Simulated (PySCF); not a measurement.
# CH₁₀GeOSSi₂: a tour of settings

Aim: see how CH₁₀GeOSSi₂ (`C[S][GeH2][SiH2]O[SiH3]`) answers to the choice of functional, basis, grid and SCF options, and what happens with inputs that are wrong on purpose.

The runs use PySCF 2.14.0, with density-fitted response routines of our own; the level of theory stands in each step. All values are computed, except where a source is named. Atoms count from 0, in the outputs and in this text.

### 1 Starting geometry

16 atoms, charge 0, multiplicity 1; geometry from: GFN2-xTB.

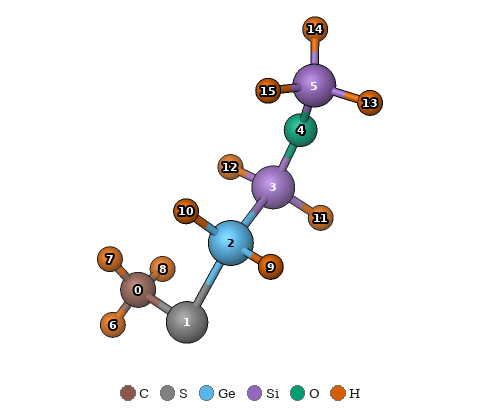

The starting geometry (carbon brown, sulfur grey, germanium blue, silicon purple, oxygen teal, hydrogen orange), atoms numbered; sticks join atoms by distance.

### 2 Nuclear shieldings: PBE0/pcSseg-1

The job: settings as JSON, then the geometry in Å.

```
{"job": {"kind": "nmr", "xc": "PBE0", "basis": "pcSseg-1"}, "charge": 0, "multiplicity": 1}
C     -3.281268    -0.034379     0.489131
S     -2.554322    -1.707248     0.366206
Ge    -0.417384    -1.185575     0.689870
Si     0.412696     0.447887    -0.798210
O      1.940785     0.775964    -0.407171
Si     3.283151     0.660314     0.501592
H     -4.352536    -0.157173     0.372227
H     -3.064694     0.392980     1.464125
H     -2.893161     0.600624    -0.302664
H      0.243737    -2.551105     0.656778
H     -0.302488    -0.830301     2.176768
H      0.435510    -0.034833    -2.177397
H     -0.307126     1.718809    -0.676160
H      4.085525    -0.403932    -0.094634
H      3.889994     1.982269     0.395442
H      2.873982     0.334641     1.867652
```

Method: GIAO PBE0/pcSseg-1 NMR shielding, non-relativistic, gas phase.

Run with:

```bash
$ OMP_NUM_THREADS=1 python probes_run.py task.json out
```

The driver reads the jobs from task.json and runs them one after another.

What it wrote:

```text
coarse grid: 61640 points
cycle   1  E = -3172.4012401034  dE = -2.804e-01  |g| = 1.149e+00  |ddm| = 3.739e+00
cycle   2  E = -3172.1458727072  dE =  2.554e-01  |g| = 1.595e+00  |ddm| = 1.909e+00
cycle   3  E = -3172.5431635497  dE = -3.973e-01  |g| = 2.488e-01  |ddm| = 1.462e+00
cycle   4  E = -3172.5535490767  dE = -1.039e-02  |g| = 7.416e-02  |ddm| = 2.265e-01
cycle   5  E = -3172.5541673885  dE = -6.183e-04  |g| = 1.506e-02  |ddm| = 6.694e-02
cycle   6  E = -3172.5542193050  dE = -5.192e-05  |g| = 2.692e-03  |ddm| = 2.170e-02
cycle   7  E = -3172.5542215734  dE = -2.268e-06  |g| = 5.239e-04  |ddm| = 4.407e-03
final grid: 124776 points
cycle   8  E = -3172.5542292300  dE = -3.360e-08  |g| = 5.118e-04  |ddm| = 1.808e-03
cycle   9  E = -3172.5542292070  dE =  2.298e-08  |g| = 5.690e-04  |ddm| = 1.503e-03
cycle  10  E = -3172.5542293048  dE = -9.776e-08  |g| = 8.999e-05  |ddm| = 8.336e-04
cycle  11  E = -3172.5542293058  dE = -1.064e-09  |g| = 9.308e-06  |ddm| = 6.347e-05
cycle  12  E = -3172.5542293059  dE = -1.955e-11  |g| = 3.530e-06  |ddm| = 1.117e-05
converged SCF energy = -3172.5542293059

GIAO shielding tensors (ppm)
atom      isotropic    diamagn.    paramagn.     s11        s22        s33       span
  0 C      170.037     251.124     -81.087    159.593    162.265    188.253     28.660
  1 S      723.545    1057.875    -334.330    592.652    652.270    925.714    333.062
  2 Ge    1529.478    2761.079   -1231.601   1402.929   1491.209   1694.296    291.367
  3 Si     382.561     879.245    -496.684    325.894    356.158    465.633    139.738
  4 O      344.856     398.927     -54.071    250.191    383.833    400.543    150.351
  5 Si     388.361     879.632    -491.270    351.137    356.767    457.180    106.044
  6 H       29.759      27.975       1.784     23.835     26.534     38.907     15.072
  7 H       29.687      30.745      -1.058     24.358     27.668     37.035     12.676
  8 H       29.819      31.587      -1.768     23.429     28.921     37.106     13.677
  9 H       27.120      30.840      -3.720     20.265     22.717     38.378     18.113
 10 H       26.670      31.349      -4.678     19.263     23.174     37.574     18.311
 11 H       26.036      28.941      -2.905     21.943     25.812     30.352      8.409
 12 H       25.896      29.706      -3.810     21.050     26.540     30.098      9.048
 13 H       26.685      28.727      -2.042     23.211     24.966     31.879      8.668
 14 H       26.660      28.067      -1.407     23.004     24.773     32.202      9.199
 15 H       26.723      30.202      -3.479     22.743     26.708     30.717      7.974
```

Run time: 78 s. Hardware: 1 thread of Arm Neoverse N1, shared host; peak memory 0.91 GiB.

The references, computed at this level on geometries of the same kind, shield at (ppm): 1H TMS 31.72, 13C TMS 186.9, 29Si TMS 349.2, 17O H2O 336.1, 33S CS2 504, 73Ge GeMe4 1331. Their shielding less the atom's gives the shift. The references are single molecules in the gas phase, so shifts against H2O, NH3, PH3, H3PO4 or CFCl3 are not on the usual liquid scales and can be off by tens of ppm. Atoms listed in one row are averaged.

| atoms | environment | σ (ppm) | δ (ppm) |
| --- | --- | --- | --- |
| C0 | methyl carbon bonded to S | 170.0 | 16.9 |
| H11, H12 | hydrogen on a silicon bonded to Ge, O | 25.97 | 5.75 |
| H13, H14, H15 | hydrogen on a silicon bonded to O | 26.69 | 5.03 |
| H9, H10 | hydrogen on a germanium bonded to S, Si | 26.90 | 4.82 |
| H6, H7, H8 | hydrogen on a methyl carbon bonded to S | 29.75 | 1.96 |
| S1 | sulfur bonded to C, Ge | 724 | -220 |
| Ge2 | germanium bonded to S, Si, 2 H | 1529 | -199 |
| Si3 | silicon bonded to Ge, O, 2 H | 382.6 | -33.4 |
| Si5 | silicon bonded to O, 3 H | 388.4 | -39.2 |
| O4 | oxygen bonded to 2 Si | 344.9 | -8.8 |

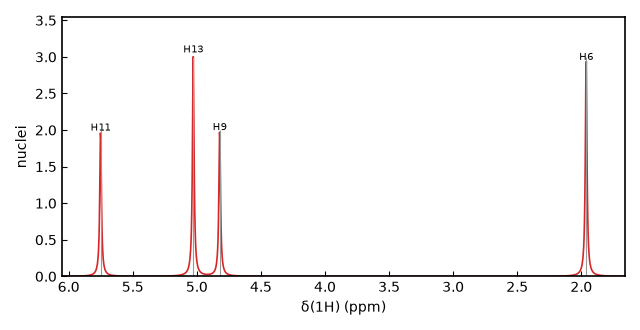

1H lines at the computed shifts, without couplings. Lines are broadened to a width of 0.02 ppm (Lorentzian).

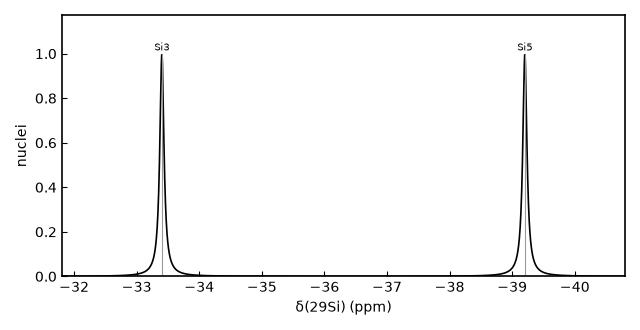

29Si lines at the computed shifts, without couplings. Lines are broadened to a width of 0.08 ppm (Lorentzian).

The run also stored atomic charges by several schemes (e):

| atoms | Mulliken | IAO | Hirshfeld | ESP fit |
| --- | --- | --- | --- | --- |
| C0 | -0.39 | -0.50 | -0.12 | -0.41 |
| S1 | -0.23 | -0.16 | -0.11 | -0.22 |
| Ge2 | -0.19 | 0.23 | 0.20 | 0.00 |
| Si3 | 0.84 | 0.78 | 0.33 | 0.57 |
| O4 | -0.72 | -0.89 | -0.30 | -0.45 |
| Si5 | 0.74 | 0.89 | 0.40 | 0.60 |

IAO charges:

C0 -0.50; S1 -0.16; Ge2 0.23; Si3 0.78; O4 -0.89; Si5 0.89; H6 0.17; H7 0.15; H8 0.15; H9 -0.06; H10 -0.08; H11 -0.13; H12 -0.13; H13 -0.14; H14 -0.14; H15 -0.15

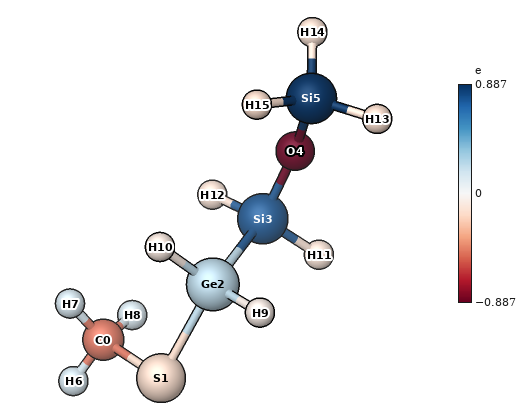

IAO charges, as colours on the atoms.

Mayer bond orders: C0–S1 0.98, S1–Ge2 1.00, Ge2–Si3 0.83, Si3–O4 0.94, O4–Si5 0.91.

Orbitals, density, ELF and potential are computed afterwards from the orbital file.

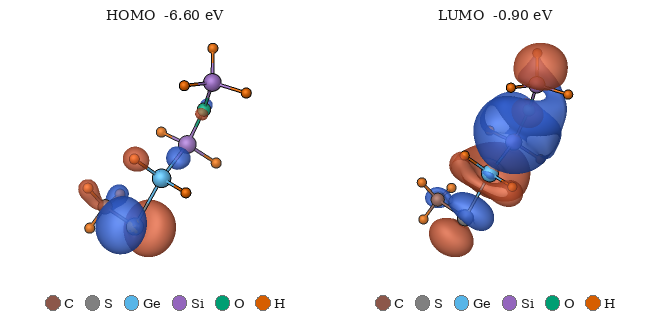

PBE0/pcSseg-1 orbitals near the gap, drawn at the value that encloses 70 % of each; the two colours are the two signs.

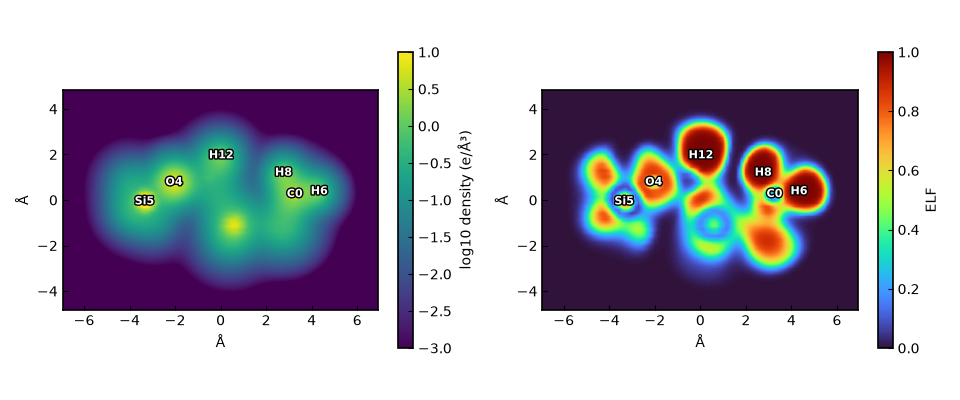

Density (left) and ELF (right) in a plane through or near 6 of the atoms.

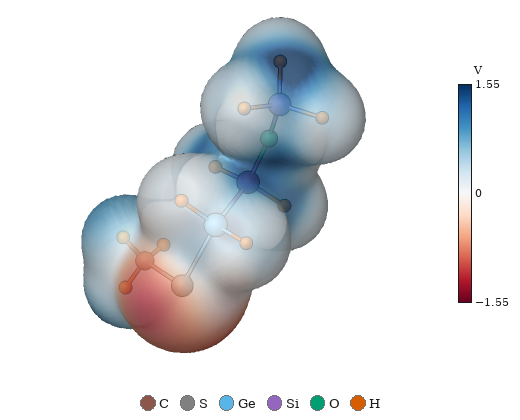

Electrostatic potential on the surface of density 0.002 e/bohr³; red is low, blue high. It runs from -1.06 V near S1 to 1.55 V near H15.

### 3 Excited states and response: PBE0/def2-SVPD

The job, as its differences from that of step 2:

```diff
@@ -1,2 +1,2 @@
-{"job": {"kind": "nmr", "xc": "PBE0", "basis": "pcSseg-1"}, "charge": 0, "multiplicity": 1}
+{"job": {"kind": "uv", "xc": "PBE0", "basis": "def2-SVPD", "nstates": 6, "ntriplets": 2}, "charge": 0, "multiplicity": 1}
 C     -3.281268    -0.034379     0.489131
```

With the program's defaults for keys left out, this is: TDDFT PBE0/def2-SVPD, vertical, gas phase, core orbitals frozen in the response.

What it wrote:

```text
coarse grid: 61640 points
cycle   1  E = -3172.0624792265  dE = -2.459e-01  |g| = 8.153e-01  |ddm| = 4.973e+00
cycle   2  E = -3171.8271375684  dE =  2.353e-01  |g| = 1.357e+00  |ddm| = 2.156e+00
cycle   3  E = -3172.1795754612  dE = -3.524e-01  |g| = 1.289e-01  |ddm| = 1.423e+00
cycle   4  E = -3172.1825274872  dE = -2.952e-03  |g| = 5.041e-02  |ddm| = 2.365e-01
cycle   5  E = -3172.1829927711  dE = -4.653e-04  |g| = 9.729e-03  |ddm| = 7.686e-02
cycle   6  E = -3172.1830236170  dE = -3.085e-05  |g| = 1.415e-03  |ddm| = 2.180e-02
cycle   7  E = -3172.1830242815  dE = -6.645e-07  |g| = 3.555e-04  |ddm| = 3.434e-03
final grid: 124776 points
cycle   8  E = -3172.1829948004  dE = -7.392e-08  |g| = 3.451e-04  |ddm| = 7.471e-03
cycle   9  E = -3172.1829947981  dE =  2.291e-09  |g| = 3.776e-04  |ddm| = 1.296e-03
cycle  10  E = -3172.1829948358  dE = -3.774e-08  |g| = 6.216e-05  |ddm| = 5.947e-04
cycle  11  E = -3172.1829948366  dE = -7.444e-10  |g| = 1.089e-05  |ddm| = 7.948e-05
converged SCF energy = -3172.1829948366

Static polarisability (au): isotropic 122.063, principal 103.052 115.436 147.703

Singlet excitations
state   eV       nm        f      main configurations
  1   4.4550    278.3   0.00653   H->L 0.95
  2   5.4422    227.8   0.00824   H->L+1 0.88
  3   5.7536    215.5   0.00131   H->L+3 0.57, H->L+2 0.35
  4   5.8541    211.8   0.00455   H->L+2 0.56, H->L+3 0.24, H-1->L 0.13
  5   5.9971    206.7   0.04352   H-1->L 0.63, H->L+5 0.12, H->L+3 0.08
  6   6.1396    201.9   0.02689   H->L+5 0.53, H->L+4 0.19, H-1->L 0.14

Triplet excitations (Tamm-Dancoff, eV): 4.1547 5.0879
```

Wall time 96 s (1 thread of Arm Neoverse N1, shared host); peak memory 0.92 GiB.

The orbitals next to the gap, with their largest atomic shares:

| orbital | eV | atoms |
| --- | --- | --- |
| HOMO−3 | -8.84 | S1 26 %, Ge2 20 %, O4 10 % |
| HOMO−2 | -8.75 | O4 30 %, Si3 14 %, Si5 12 % |
| HOMO−1 | -8.02 | S1 36 %, Ge2 20 %, O4 13 % |
| HOMO | -6.58 | S1 67 %, C0 10 %, Ge2 9 % |
| LUMO | -0.96 | Si3 20 %, Ge2 20 %, S1 12 % |
| LUMO+1 | 0.09 | S1 23 %, Ge2 19 %, Si3 16 % |
| LUMO+2 | 0.22 | Ge2 24 %, Si3 15 %, Si5 15 % |

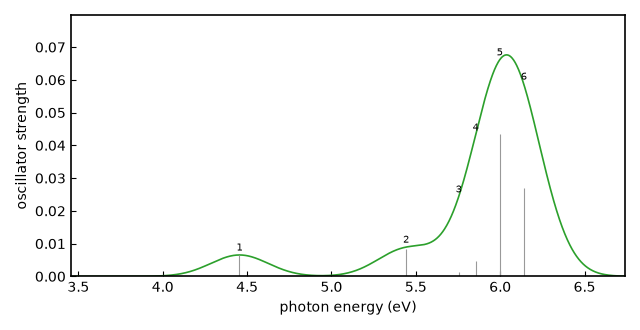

Absorption spectrum from the 6 singlet states computed; above the last one it falls off for lack of states. Lines are broadened to a width of 0.40 eV (Gaussian).

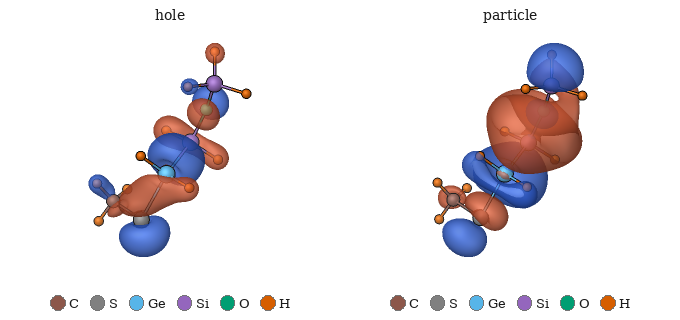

Leading natural transition orbitals of singlet state 5: the electron leaves the hole (left) for the particle orbital (right).

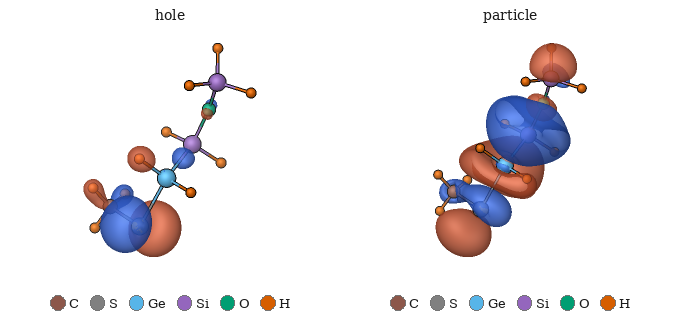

Leading natural transition orbitals of singlet state 1: the electron leaves the hole (left) for the particle orbital (right).

Further results of this job:

| property | computed |
| --- | --- |
| dipole moment (D) | 1.95 |
| polarisability (Å³) | 18.09 |
| HOMO–LUMO gap (eV) | 5.62 |
| −ε(HOMO) (eV) | 6.58 |

### 4 Shielding tensors: B3LYP/cc-pCVDZ

The job, as its differences from that of step 3:

```diff
@@ -1,2 +1,2 @@
-{"job": {"kind": "uv", "xc": "PBE0", "basis": "def2-SVPD", "nstates": 6, "ntriplets": 2}, "charge": 0, "multiplicity": 1}
+{"job": {"kind": "nmr", "xc": "B3LYP", "basis": "cc-pCVDZ", "pop": false, "gauge": [2, 0, 0], "grid": 0, "scf": {"max_cycle": 96}}, "charge": 0, "multiplicity": 1}
 C     -3.281268    -0.034379     0.489131
```

Method: B3LYP/cc-pCVDZ.

What it wrote:

```text
KeyError: 'Element ge (Z=32) not found in basis cc-pCVDZ version 0'
```

Run time: 0.04 s. Hardware: 1 thread of Arm Neoverse N1, shared host.

Why it failed: The basis cc-pCVDZ has no functions for an element of the molecule, so the input was refused before any integral. Cure: choose a basis that covers all elements.

[end of part 1 of 2]
